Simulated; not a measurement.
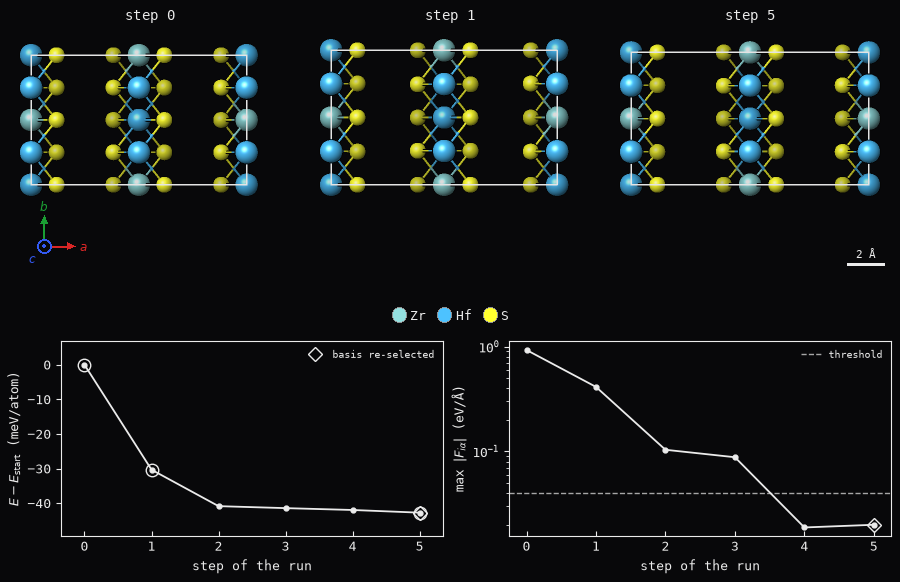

Frames of a relaxation of a crystal of Hf₃ZrS₈ (a generated structure, set up in C2/m) (coarse preliminary run), marked on the history of the run. Style: ball-and-stick. Shown: the conventional cell (2 times the calculation's cell), along the c axis. Lengths and directions refer to the drawn axes.

The calculation used an electronic-structure code, DFT PBE, scalar-relativistic, plane waves, PAW.

Input
```yaml
crystal:
  lattice:
    - [5.95820607, -3.58114862, 0.0]
    - [5.95820607, 3.58114862, 0.0]
    - [0.0, 0.0, 6.20273136]
  atoms:
    - { symbol: Zr, position: [0.5, 0.5, 0.5] }
    - { symbol: Hf, position: [0.75, 0.25, 0.0] }
    - { symbol: Hf, position: [0.25, 0.75, 0.0] }
    - { symbol: Hf, position: [0.0, 0.0, 0.5] }
    - { symbol: S, position: [0.88197604, 0.88197604, 0.16666667] }
    - { symbol: S, position: [0.38197604, 0.38197604, 0.16666667] }
    - { symbol: S, position: [0.63197604, 0.13197604, 0.66666667] }
    - { symbol: S, position: [0.13197604, 0.63197604, 0.66666667] }
    - { symbol: S, position: [0.86802396, 0.36802396, 0.33333333] }
    - { symbol: S, position: [0.36802396, 0.86802396, 0.33333333] }
    - { symbol: S, position: [0.61802396, 0.61802396, 0.83333333] }
    - { symbol: S, position: [0.11802396, 0.11802396, 0.83333333] }
basis:
  ecutwfc: 420
kpoints:
  mp_grid: { grid: [4, 4, 4] }
hamiltonian:
  xc: pbe
scf:
  occupations: { method: gaussian, width: 0.1 }
  lower_state_search: "off"
output:
  forces: true
  stress: true
  eigenvalues: true
relax:
  adjacent_minimum: "off"
  f_tol: 0.04
  max_steps: 70
  cell: { stress_tol: 0.4 }
```

Run as
```bash
dft run input.yaml --threads 4 --pin off --max-ram 8192MiB --backend cpu --events-out ev --progress --plain --runs-dir out
```

> What happens along the run?

Over 4 accepted moves (5 points after the start) the energy falls by 42.7 meV per atom. The largest force component goes from 0.93 to 0.02 eV/Å. Pressure: 7.61 GPa at the start and 0.06 GPa at the end. At 1 point the geometry stayed and the basis and grid were re-selected for the new cell (energy shift of 0.8 meV per atom at most each time). The largest moves relative to the cell, 0.10 Å, are those of S5, S6, S11 and S12. S12 goes along −a. Hf and Zr stay in place. The drawn cell changes as follows: a 11.916 → 13.145 Å (+10.3 %), b 7.162 → 7.316 Å (+2.1 %), c 6.203 → 6.333 Å (+2.1 %); the volume changes by +15.0 %. Among the contacts that change: Zr1–S10 2.501 → 2.573 Å, Hf2–S11 2.501 → 2.556 Å. The space group stays C2/m (No. 12). Energy changes below include the shifts from bases selected anew. From step 0 to 1: S atoms move most (0.04 Å), volume +12.9 %, energy −30.3 meV per atom. From step 1 to 5: S atoms move most (0.08 Å), volume +1.9 %, energy −12.4 meV per atom.

```json
{"step": "0", "E − E(0), meV/atom": "0.00", "largest force component, eV/Å": "0.9298", "pressure, GPa": "7.61", "volume, Å³/atom": "22.058", "note": ""}
{"step": "1", "E − E(0), meV/atom": "-30.30", "largest force component, eV/Å": "0.4133", "pressure, GPa": "-2.93", "volume, Å³/atom": "24.896", "note": ""}
{"step": "2", "E − E(0), meV/atom": "-40.82", "largest force component, eV/Å": "0.1038", "pressure, GPa": "-0.27", "volume, Å³/atom": "24.587", "note": ""}
{"step": "3", "E − E(0), meV/atom": "-41.40", "largest force component, eV/Å": "0.0881", "pressure, GPa": "0.33", "volume, Å³/atom": "24.899", "note": ""}
{"step": "4", "E − E(0), meV/atom": "-41.93", "largest force component, eV/Å": "0.0188", "pressure, GPa": "0.03", "volume, Å³/atom": "25.375", "note": ""}
{"step": "5", "E − E(0), meV/atom": "-42.71", "largest force component, eV/Å": "0.0200", "pressure, GPa": "0.06", "volume, Å³/atom": "25.375", "note": "same geometry, new basis"}
```

The PBE cell relaxation behind this (12 atoms in its input) took 1.8 min (wall time) on 4 threads of Intel Xeon at 2.7 GHz, with a peak memory of 1.2 GiB. The host was shared, and the program was a development build.
